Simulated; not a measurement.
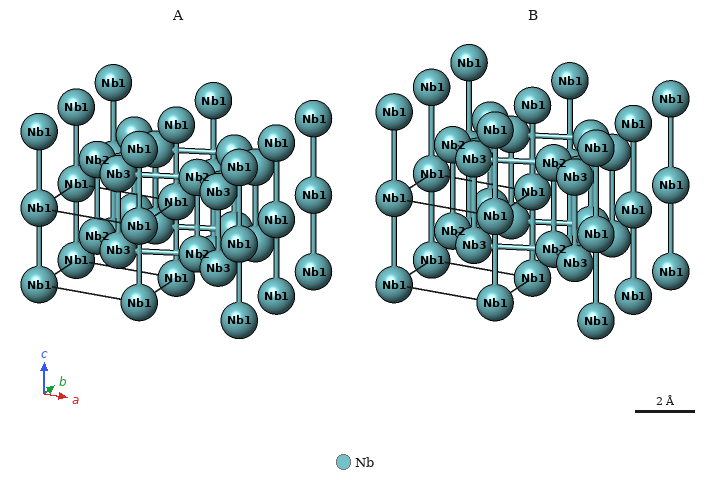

Two geometries of crystalline Nb (built on the omega_191 type) (coarse preliminary run), drawn at one scale. One is the start of a relaxation, the other its converged end. A ball-and-stick model of the cell of the calculation, repeated 2 × 2 × 2 with one cell outlined, seen slightly off an axis.

Computed with an electronic-structure code, DFT r2SCAN, scalar-relativistic, plane waves, PAW. Settings: plane-wave cutoff 500 eV; k-point mesh 6 × 6 × 6; occupations gaussian; smearing width 0.1 eV; no spin polarisation; cell and atoms relaxed; force threshold 0.04 eV/Å; at most 70 steps.

### Which geometry has the lower energy?

Structure A is the relaxed one. Case: omega type (P6/mmm, No. 191). The energy falls by 0.869 eV per cell of the calculation in 4 accepted moves (5 points after the start). All forces vanish by symmetry, so only the cell relaxes. Pressure: −18.04 GPa at the start and −0.16 GPa at the end. At 1 point the geometry stayed and the basis and grid were re-selected for the new cell (energy shift of 3.7 meV per cell of the calculation at most each time). No atom moves by more than 0.005 Å relative to the cell. The drawn cell changes as follows: a = b 4.931 → 4.889 Å (−0.8 %), c 3.023 → 2.679 Å (−11.4 %); the volume changes by −12.8 %. Some distances before and after: Nb1–Nb1 3.023 → 2.679 Å, Nb1–Nb2 3.223 → 3.125 Å, Nb2–Nb3 2.847 → 2.823 Å. The space group stays P6/mmm (No. 191). The run took roughly 17 core-seconds on a shared host.
